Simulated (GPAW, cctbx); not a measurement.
# How the cutoff changes the density of PbPt

PbPt in the hexagonal space group P6₃/mmc, with a = 4.382 Å and c = 5.528 Å. Three structure factors of the conventional cell, by PBE in GPAW, with cutoffs from 250 eV to 750 eV on a 6 × 6 × 4 mesh. The geometry is the one relaxed with PBE.

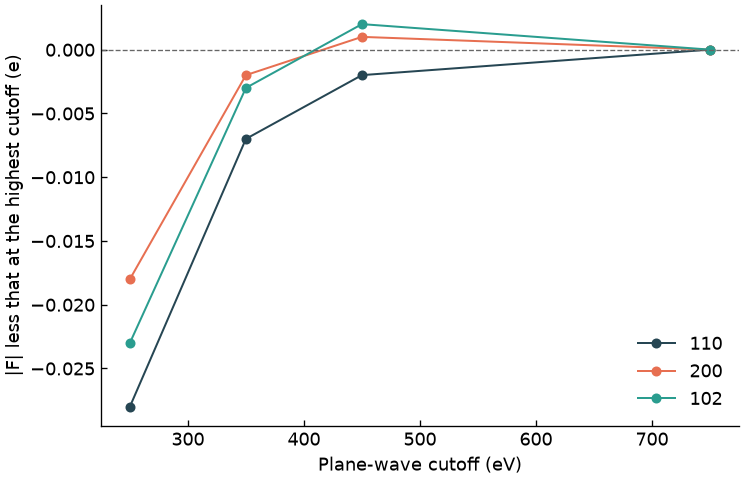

At 250 eV the worst of the three is off by 0.028 e from the last run. From 450 eV on, all three stay within 0.005 e of it. Bonding changes these structure factors by 0.49, 0.39 and 0.28 e, so even the coarsest run gives the change well.

Unless a measurement is named, the values are calculated.

What the underlying runs cost (PtPb), on shared hosts:

| program | run | level | atoms | k-mesh | cutoff | hardware | runs | wall time |
| --- | --- | --- | --- | --- | --- | --- | --- | --- |
| GPAW | SCF and density | PBE | 4 | 6×6×4 | 450 eV | 4 MPI ranks of Arm Neoverse N1 | 1 | 25 s |
| cctbx | structure factors | – | – | – | – | 1 thread of Arm Neoverse N1 | 4 | 0.41 to 1 s each |
| GPAW | SCF and density | PBE | 4 | 6×6×4 | 250 eV | 4 MPI ranks of Arm Neoverse N1 | 1 | 13 s |
| GPAW | SCF and density | PBE | 4 | 6×6×4 | 350 eV | 4 MPI ranks of Arm Neoverse N1 | 1 | 18 s |
| GPAW | SCF and density | PBE | 4 | 6×6×4 | 750 eV | 4 MPI ranks of Arm Neoverse N1 | 1 | 62 s |

Each time is that of one step. Some steps read the files of earlier runs, which need not all be listed here.
